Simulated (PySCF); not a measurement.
**C₆H₁₁O−: runs on many settings**

Which settings matter for C₆H₁₁O− (`C[C@@H]([O-])C1CCC1`)?

Computed with PySCF 2.14.0, with density-fitted response routines of our own, on a single molecule, in the gas phase or a continuum. Atoms count from 0, in the outputs and in this text.

## (1) The molecule as given

18 atoms, charge -1, multiplicity 1; geometry from: GFN2-xTB.

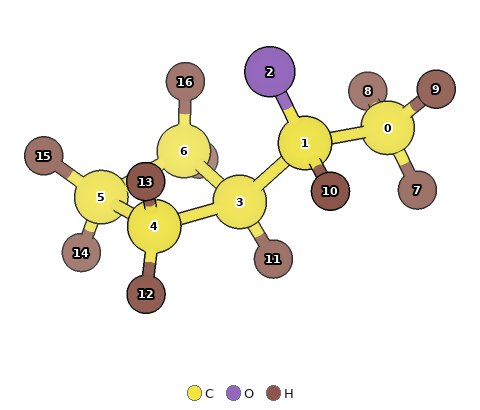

As it starts; carbon yellow, oxygen purple, hydrogen brown, atoms numbered.

## (2) Shielding tensors: PBE0/aug-cc-pVDZ

Job settings and geometry (Å):

```
{"job": {"kind": "nmr", "xc": "PBE0", "basis": "aug-cc-pVDZ", "pop": true}, "charge": -1, "multiplicity": 1}
C     -2.357919     0.239469    -0.073760
C     -1.184827    -0.652802    -0.639547
O     -1.064976    -0.644084    -1.934388
C      0.113621    -0.189733     0.136260
C      1.388995    -0.956238    -0.248310
C      2.125361     0.375765    -0.422132
C      0.768057     1.085769    -0.416540
H     -2.459365     0.129986     1.008768
H     -2.165932     1.284243    -0.313038
H     -3.291193    -0.056836    -0.549911
H     -1.395948    -1.703430    -0.192385
H     -0.058105    -0.159272     1.217892
H      1.801611    -1.661019     0.477891
H      1.220184    -1.455710    -1.201707
H      2.735039     0.633008     0.448929
H      2.737400     0.486580    -1.320672
H      0.388799     1.247736    -1.425928
H      0.690438     2.002885     0.172161
```

With the program's defaults for keys left out, this is: GIAO PBE0/aug-cc-pVDZ NMR shielding, non-relativistic, gas phase.

On the command line:

```bash
$ OMP_NUM_THREADS=1 python probes_run.py task.json out
```

This one command runs all jobs of the session in turn.

What it wrote:

```text
coarse grid: 14424 points
cycle   1  E = -309.8702894136  dE =  8.795e-01  |g| = 9.885e-01  |ddm| = 1.394e+01
cycle   2  E = -300.8840443525  dE =  8.986e+00  |g| = 3.825e+00  |ddm| = 6.558e+02
cycle   3  E = -310.0450481448  dE = -9.161e+00  |g| = 4.759e-01  |ddm| = 6.560e+02
cycle   4  E = -310.0908767266  dE = -4.583e-02  |g| = 2.951e-01  |ddm| = 3.094e+00
cycle   5  E = -310.1126584635  dE = -2.178e-02  |g| = 4.380e-02  |ddm| = 1.303e+00
cycle   6  E = -310.1129580031  dE = -2.995e-04  |g| = 2.896e-02  |ddm| = 2.802e-01
cycle   7  E = -310.1131388596  dE = -1.809e-04  |g| = 4.960e-03  |ddm| = 9.666e-02
cycle   8  E = -310.1131446151  dE = -5.755e-06  |g| = 2.123e-03  |ddm| = 2.339e-02
final grid: 137552 points
cycle   9  E = -310.1236997068  dE = -3.664e-05  |g| = 1.313e-02  |ddm| = 5.327e-01
cycle  10  E = -310.1236311572  dE =  6.855e-05  |g| = 2.247e-02  |ddm| = 1.186e-01
cycle  11  E = -310.1237362760  dE = -1.051e-04  |g| = 2.965e-03  |ddm| = 6.821e-02
cycle  12  E = -310.1237383118  dE = -2.036e-06  |g| = 2.820e-04  |ddm| = 1.331e-02
cycle  13  E = -310.1237383279  dE = -1.611e-08  |g| = 1.492e-04  |ddm| = 1.997e-03
cycle  14  E = -310.1237383333  dE = -5.430e-09  |g| = 3.112e-05  |ddm| = 9.812e-04
cycle  15  E = -310.1237383336  dE = -2.682e-10  |g| = 5.672e-06  |ddm| = 2.827e-04
converged SCF energy = -310.1237383336

GIAO shielding tensors (ppm)
atom      isotropic    diamagn.    paramagn.     s11        s22        s33       span
  0 C      166.769     214.853     -48.084    139.156    163.977    197.173     58.017
  1 C      113.389     213.684    -100.296     91.509    103.754    144.903     53.395
  2 O      236.197     399.749    -163.551     90.294    265.341    352.957    262.663
  3 C      145.534     204.015     -58.481    124.843    149.232    162.528     37.685
  4 C      174.565     215.507     -40.942    153.677    177.123    192.893     39.216
  5 C      176.052     218.157     -42.105    164.682    175.568    187.907     23.225
  6 C      181.670     206.824     -25.154    160.750    184.857    199.402     38.653
  7 H       31.181      28.223       2.958     26.938     29.886     36.720      9.782
  8 H       31.561      27.867       3.695     28.338     32.288     34.058      5.720
  9 H       31.225      28.547       2.678     28.584     29.086     36.003      7.419
 10 H       26.196      22.972       3.224     22.381     24.426     31.781      9.401
 11 H       29.335      30.129      -0.794     26.049     30.444     31.511      5.461
 12 H       30.554      29.880       0.673     26.659     27.869     37.133     10.473
 13 H       28.858      27.905       0.952     26.001     28.640     31.932      5.930
 14 H       30.138      30.240      -0.102     27.427     27.853     35.133      7.706
 15 H       30.307      31.441      -1.134     26.898     26.993     37.032     10.133
 16 H       28.554      26.459       2.095     25.588     29.163     30.911      5.323
 17 H       30.850      29.988       0.861     26.204     28.868     37.478     11.273
```

It took 24 s on 1 thread of AMD EPYC 9R45, shared host; peak memory 0.91 GiB.

The references, computed at this level on geometries of the same kind, shield at (ppm): 1H TMS 31.86, 13C TMS 197.4, 17O H2O 337.2. Their shielding less the atom's gives the shift. The references are single molecules in the gas phase, so shifts against H2O, NH3, PH3, H3PO4 or CFCl3 are not on the usual liquid scales and can be off by tens of ppm. Atoms listed in one row are averaged.

```
     atoms                        environment  σ (ppm)  δ (ppm)
        C1                 sp3 CH bonded to O    113.4     84.0
        C3                   sp3 CH in a ring    145.5     51.9
        C0                      methyl carbon    166.8     30.6
        C4                  sp3 CH2 in a ring    174.6     22.9
        C5                  sp3 CH2 in a ring    176.1     21.4
        C6                  sp3 CH2 in a ring    181.7     15.7
       H10  hydrogen on an sp3 CH bonded to O    26.20     5.66
       H16   hydrogen on an sp3 CH2 in a ring    28.55     3.30
       H13   hydrogen on an sp3 CH2 in a ring    28.86     3.00
       H11    hydrogen on an sp3 CH in a ring    29.33     2.52
       H14   hydrogen on an sp3 CH2 in a ring    30.14     1.72
       H15   hydrogen on an sp3 CH2 in a ring    30.31     1.55
       H12   hydrogen on an sp3 CH2 in a ring    30.55     1.31
       H17   hydrogen on an sp3 CH2 in a ring    30.85     1.01
H7, H8, H9        hydrogen on a methyl carbon    31.32     0.54
        O2                 oxygen bonded to C    236.2    101.0
```

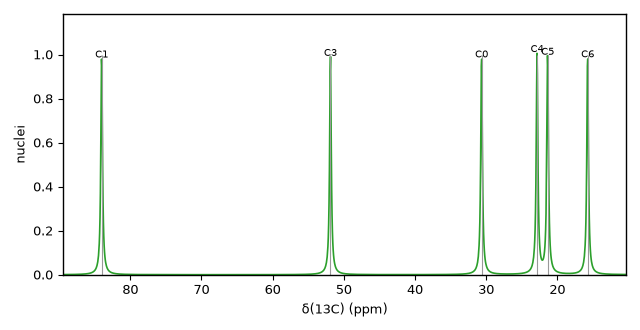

13C lines at the computed shifts, without couplings. Lines are broadened to a width of 0.27 ppm (Lorentzian).

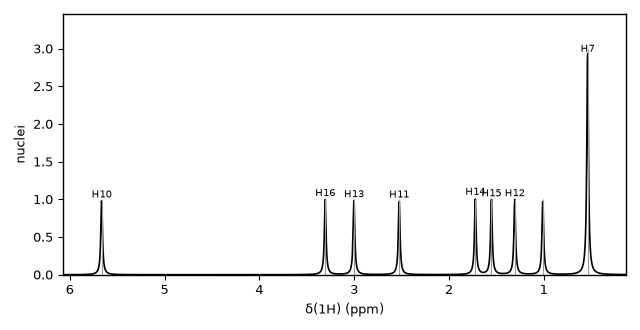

1H lines at the computed shifts, without couplings. Lines are broadened to a width of 0.02 ppm (Lorentzian).

Charges from the same density, by scheme (e):

```
atoms    IAO  Hirshfeld  ESP fit
   C0  -0.47      -0.18    -0.62
   C1   0.18      -0.02     1.00
   O2  -0.85      -0.49    -1.00
   C3  -0.14      -0.06     0.11
   C4  -0.28      -0.10    -0.13
   C5  -0.27      -0.10    -0.06
   C6  -0.29      -0.10    -0.01
```

ESP fit charges:

C0 -0.62; C1 1.00; O2 -1.00; C3 0.11; C4 -0.13; C5 -0.06; C6 -0.01; H7 0.04; H8 0.07; H9 0.09; H10 -0.32; H11 -0.08; H12 -0.04; H13 0.04; H14 -0.01; H15 -0.03; H16 0.01; H17 -0.06

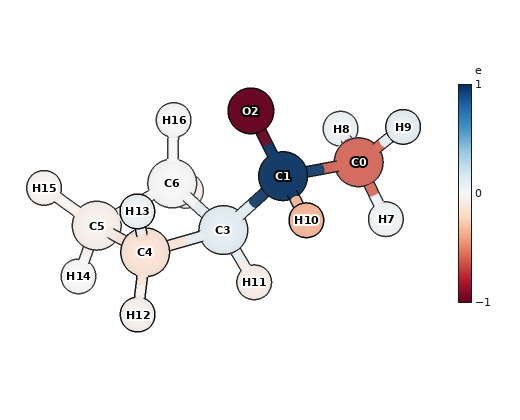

ESP fit charges, as colours on the atoms.

Mulliken charges and Mayer bond orders break down with diffuse functions, so they are left out here.

With diffuse functions Mulliken charges and Mayer bond orders lose their meaning; the other schemes are steadier.

Ring of atoms C3, C4, C5, C6: NICS(0) -1.3, NICS(1) -1.0, NICS(1)zz 4.2 ppm (means of both faces). The ring holds saturated atoms, so no π current runs round it: these values come from its σ bonds, any local π bonds and neighbouring rings, and say nothing of aromaticity.

## (3) Nuclear shieldings: X3LYP/6-31G-J

Same as in step 2 but for these lines:

```diff
@@ -1,2 +1,2 @@
-{"job": {"kind": "nmr", "xc": "PBE0", "basis": "aug-cc-pVDZ", "pop": true}, "charge": -1, "multiplicity": 1}
+{"job": {"kind": "nmr", "xc": "X3LYP", "basis": "6-31G-J", "pop": false}, "charge": -1, "multiplicity": 1}
 C     -2.357919     0.239469    -0.073760
```

Method: GIAO X3LYP/6-31G-J NMR shielding, non-relativistic, gas phase.

What it wrote:

```text
coarse grid: 14424 points
cycle   1  E = -310.0426335345  dE =  9.180e-01  |g| = 1.067e+00  |ddm| = 3.721e+00
cycle   2  E = -306.3795545909  dE =  3.663e+00  |g| = 3.197e+00  |ddm| = 2.138e+01
cycle   3  E = -310.2253064986  dE = -3.846e+00  |g| = 5.202e-01  |ddm| = 2.109e+01
cycle   4  E = -310.2908435680  dE = -6.554e-02  |g| = 2.255e-01  |ddm| = 1.164e+00
cycle   5  E = -310.3037770449  dE = -1.293e-02  |g| = 3.305e-02  |ddm| = 3.540e-01
cycle   6  E = -310.3040642215  dE = -2.872e-04  |g| = 1.691e-02  |ddm| = 1.006e-01
cycle   7  E = -310.3041286475  dE = -6.443e-05  |g| = 3.480e-03  |ddm| = 2.580e-02
cycle   8  E = -310.3041320117  dE = -3.364e-06  |g| = 5.606e-04  |ddm| = 7.905e-03
final grid: 137552 points
cycle   9  E = -310.2487356371  dE = -1.086e-04  |g| = 6.712e-03  |ddm| = 3.619e-02
cycle  10  E = -310.2487298916  dE =  5.746e-06  |g| = 7.751e-03  |ddm| = 1.764e-02
cycle  11  E = -310.2487451179  dE = -1.523e-05  |g| = 1.224e-03  |ddm| = 1.109e-02
cycle  12  E = -310.2487453269  dE = -2.090e-07  |g| = 6.663e-04  |ddm| = 3.074e-03
cycle  13  E = -310.2487454147  dE = -8.783e-08  |g| = 5.852e-05  |ddm| = 1.286e-03
cycle  14  E = -310.2487454156  dE = -8.284e-10  |g| = 1.706e-05  |ddm| = 1.056e-04
converged SCF energy = -310.2487454156

GIAO shielding tensors (ppm)
atom      isotropic    diamagn.    paramagn.     s11        s22        s33       span
  0 C      154.174     249.695     -95.522    129.046    149.145    184.329     55.283
  1 C      103.876     228.964    -125.088     78.978     89.170    143.481     64.503
  2 O      254.530     394.310    -139.780    133.925    291.352    338.312    204.388
  3 C      136.812     235.881     -99.069    115.930    139.987    154.519     38.589
  4 C      164.363     248.327     -83.964    144.310    166.812    181.967     37.657
  5 C      167.065     250.595     -83.530    155.556    168.463    177.176     21.620
  6 C      170.948     246.071     -75.123    149.414    176.439    186.989     37.575
  7 H       32.546      31.735       0.811     28.388     31.466     37.784      9.396
  8 H       32.744      31.635       1.110     29.606     33.294     35.333      5.728
  9 H       32.617      32.585       0.032     29.967     30.358     37.525      7.558
 10 H       27.274      27.163       0.110     23.815     24.714     33.292      9.478
 11 H       30.773      30.739       0.034     27.205     31.664     33.451      6.246
 12 H       32.096      31.867       0.228     28.066     29.487     38.735     10.668
 13 H       30.157      30.882      -0.724     27.241     29.345     33.886      6.645
 14 H       31.697      32.293      -0.597     28.950     29.248     36.892      7.943
 15 H       31.785      31.570       0.215     28.337     28.341     38.677     10.339
 16 H       29.706      30.230      -0.524     26.527     29.749     32.842      6.315
 17 H       32.330      31.512       0.818     27.506     30.548     38.937     11.431
```

Run time: 8.4 s. Hardware: 1 thread of AMD EPYC 9R45, shared host; peak memory 0.73 GiB.

Key values: σ C1 103.9, C3 136.8, C0 154.2, C4 164.4, H10 27.27, H16 29.71 ppm.

## (4) Nuclear shieldings: BLYP/def2-SVPD

Same as in step 3 but for these lines:

```diff
@@ -1,2 +1,2 @@
-{"job": {"kind": "nmr", "xc": "X3LYP", "basis": "6-31G-J", "pop": false}, "charge": -1, "multiplicity": 1}
+{"job": {"kind": "nmr", "xc": "BLYP", "basis": "def2-SVPD", "pop": false, "scf": {"aux": "def2-universal-jkfit", "conv": 1e-11}}, "charge": -1, "multiplicity": 1}
 C     -2.357919     0.239469    -0.073760
```

With the program's defaults for keys left out, this is: GIAO BLYP/def2-SVPD NMR shielding, non-relativistic, gas phase.

What it wrote:

```text
final grid: 137552 points
cycle   1  E = -309.7353614593  dE =  6.582e-01  |g| = 1.172e+00  |ddm| = 8.292e+00
cycle   2  E = -299.1334782048  dE =  1.060e+01  |g| = 3.785e+00  |ddm| = 3.619e+02
cycle   3  E = -309.8042844840  dE = -1.067e+01  |g| = 1.002e+00  |ddm| = 3.622e+02
cycle   4  E = -310.0460130002  dE = -2.417e-01  |g| = 3.622e-01  |ddm| = 2.289e+00
cycle   5  E = -310.0747011012  dE = -2.869e-02  |g| = 2.424e-01  |ddm| = 1.805e+00
cycle   6  E = -310.0836544687  dE = -8.953e-03  |g| = 1.259e-01  |ddm| = 1.467e+00
cycle   7  E = -310.0871206189  dE = -3.466e-03  |g| = 2.776e-02  |ddm| = 6.628e-01
cycle   8  E = -310.0872888245  dE = -1.682e-04  |g| = 7.781e-03  |ddm| = 7.570e-02
cycle   9  E = -310.0873021836  dE = -1.336e-05  |g| = 2.645e-03  |ddm| = 2.861e-02
cycle  10  E = -310.0873037076  dE = -1.524e-06  |g| = 5.954e-04  |ddm| = 1.012e-02
cycle  11  E = -310.0873038099  dE = -1.023e-07  |g| = 1.006e-04  |ddm| = 3.334e-03
cycle  12  E = -310.0873038103  dE = -4.108e-10  |g| = 9.117e-05  |ddm| = 7.824e-04
cycle  13  E = -310.0873038126  dE = -2.263e-09  |g| = 6.539e-06  |ddm| = 4.029e-04
cycle  14  E = -310.0873038126  dE = -1.000e-11  |g| = 3.340e-06  |ddm| = 3.206e-05
cycle  15  E = -310.0873038126  dE =  1.137e-13  |g| = 9.015e-07  |ddm| = 1.122e-05
converged SCF energy = -310.0873038126

GIAO shielding tensors (ppm)
atom      isotropic    diamagn.    paramagn.     s11        s22        s33       span
  0 C      157.345     246.282     -88.937    128.241    155.249    188.547     60.306
  1 C      103.397     250.561    -147.164     79.154     93.778    137.258     58.104
  2 O      227.095     388.017    -160.921     81.698    251.931    347.657    265.959
  3 C      136.257     249.170    -112.913    115.801    140.188    152.781     36.980
  4 C      165.340     233.574     -68.234    144.595    167.984    183.441     38.846
  5 C      166.372     226.778     -60.406    153.846    166.646    178.624     24.778
  6 C      173.310     231.759     -58.450    152.605    176.979    190.346     37.741
  7 H       31.095      30.441       0.654     26.976     29.874     36.436      9.459
  8 H       31.632      33.936      -2.304     28.494     32.382     34.020      5.526
  9 H       31.398      22.070       9.328     29.124     29.297     35.774      6.650
 10 H       26.028      28.516      -2.488     22.211     24.129     31.744      9.533
 11 H       29.374      49.772     -20.398     26.184     30.409     31.531      5.347
 12 H       30.688      32.960      -2.272     26.900     28.333     36.832      9.932
 13 H       28.978      28.049       0.929     26.297     28.824     31.814      5.517
 14 H       30.257      27.158       3.099     27.791     28.114     34.867      7.077
 15 H       30.451      27.983       2.468     27.184     27.433     36.736      9.551
 16 H       28.578      29.499      -0.921     25.725     29.348     30.660      4.934
 17 H       31.012      35.200      -4.189     26.525     29.291     37.218     10.693
```

It took 28 s on 1 thread of AMD EPYC 9R45, shared host; peak memory 0.71 GiB.

Key values: δ C1 83.7, C3 50.8, C0 29.7, C4 21.7, H10 5.92, H16 3.37 ppm.

## (5) Nuclear shieldings: BP86/pcSseg-1 in cyclohexane

Same as in step 4 but for these lines:

```diff
@@ -1,2 +1,2 @@
-{"job": {"kind": "nmr", "xc": "BLYP", "basis": "def2-SVPD", "pop": false, "scf": {"aux": "def2-universal-jkfit", "conv": 1e-11}}, "charge": -1, "multiplicity": 1}
+{"job": {"kind": "nmr", "xc": "BP86", "basis": "pcSseg-1", "solvent": "cyclohexane", "pop": false}, "charge": -1, "multiplicity": 1}
 C     -2.357919     0.239469    -0.073760
```

With the program's defaults for keys left out, this is: GIAO BP86/pcSseg-1 NMR shielding, non-relativistic, IEF-PCM cyclohexane.

What it wrote:

```text
coarse grid: 14424 points
cycle   1  E = -310.0711424271  dE =  6.399e-01  |g| = 1.162e+00  |ddm| = 3.735e+00
cycle   2  E = -305.4663517759  dE =  4.605e+00  |g| = 3.282e+00  |ddm| = 1.741e+01
cycle   3  E = -310.2059507837  dE = -4.740e+00  |g| = 8.370e-01  |ddm| = 1.732e+01
cycle   4  E = -310.3633006065  dE = -1.573e-01  |g| = 2.705e-01  |ddm| = 1.151e+00
cycle   5  E = -310.3810362105  dE = -1.774e-02  |g| = 1.110e-01  |ddm| = 5.799e-01
cycle   6  E = -310.3830312176  dE = -1.995e-03  |g| = 5.116e-02  |ddm| = 1.803e-01
cycle   7  E = -310.3836154998  dE = -5.843e-04  |g| = 1.055e-02  |ddm| = 6.655e-02
cycle   8  E = -310.3836429168  dE = -2.742e-05  |g| = 2.240e-03  |ddm| = 1.720e-02
cycle   9  E = -310.3836439472  dE = -1.030e-06  |g| = 9.969e-04  |ddm| = 3.243e-03
final grid: 137552 points
cycle  10  E = -310.4591242282  dE = -7.019e-05  |g| = 6.987e-03  |ddm| = 4.276e-02
cycle  11  E = -310.4590896283  dE =  3.460e-05  |g| = 1.439e-02  |ddm| = 2.641e-02
cycle  12  E = -310.4591335276  dE = -4.390e-05  |g| = 2.284e-03  |ddm| = 2.348e-02
cycle  13  E = -310.4591346351  dE = -1.107e-06  |g| = 3.104e-04  |ddm| = 4.180e-03
cycle  14  E = -310.4591346578  dE = -2.267e-08  |g| = 1.029e-04  |ddm| = 5.263e-04
cycle  15  E = -310.4591346602  dE = -2.465e-09  |g| = 2.894e-05  |ddm| = 1.241e-04
cycle  16  E = -310.4591346604  dE = -1.992e-10  |g| = 5.000e-06  |ddm| = 4.400e-05
converged SCF energy = -310.4591346604

GIAO shielding tensors (ppm)
atom      isotropic    diamagn.    paramagn.     s11        s22        s33       span
  0 C      150.041     250.015     -99.974    121.924    144.458    183.742     61.818
  1 C       94.300     233.662    -139.362     67.932     81.514    133.455     65.522
  2 O      232.776     401.712    -168.937    107.553    255.033    335.740    228.187
  3 C      131.263     247.927    -116.664    110.111    134.703    148.974     38.863
  4 C      158.381     250.185     -91.804    138.241    161.156    175.747     37.507
  5 C      160.803     252.209     -91.406    148.506    162.304    171.598     23.092
  6 C      166.750     249.367     -82.616    145.360    170.489    184.402     39.042
  7 H       30.948      31.831      -0.883     26.455     29.710     36.678     10.223
  8 H       31.415      32.296      -0.880     28.308     31.920     34.018      5.710
  9 H       31.095      30.347       0.748     28.387     28.863     36.036      7.649
 10 H       25.826      28.449      -2.623     21.996     23.511     31.969      9.973
 11 H       29.474      34.067      -4.593     26.031     30.609     31.783      5.752
 12 H       30.416      31.460      -1.044     26.596     27.528     37.124     10.528
 13 H       29.093      31.629      -2.535     26.215     28.710     32.355      6.139
 14 H       29.993      31.273      -1.280     27.440     27.580     34.959      7.520
 15 H       30.263      30.091       0.172     26.840     26.920     37.030     10.190
 16 H       28.721      31.847      -3.126     25.888     29.105     31.170      5.282
 17 H       30.813      31.949      -1.137     26.283     28.650     37.505     11.223
```

It took 10 s on 1 thread of AMD EPYC 9R45, shared host; peak memory 0.82 GiB.

This run: δ C1 88.4, C3 51.4, C0 32.6, C4 24.3, H10 5.87, H16 2.98 ppm.

(Continued in part 2 of 2.)
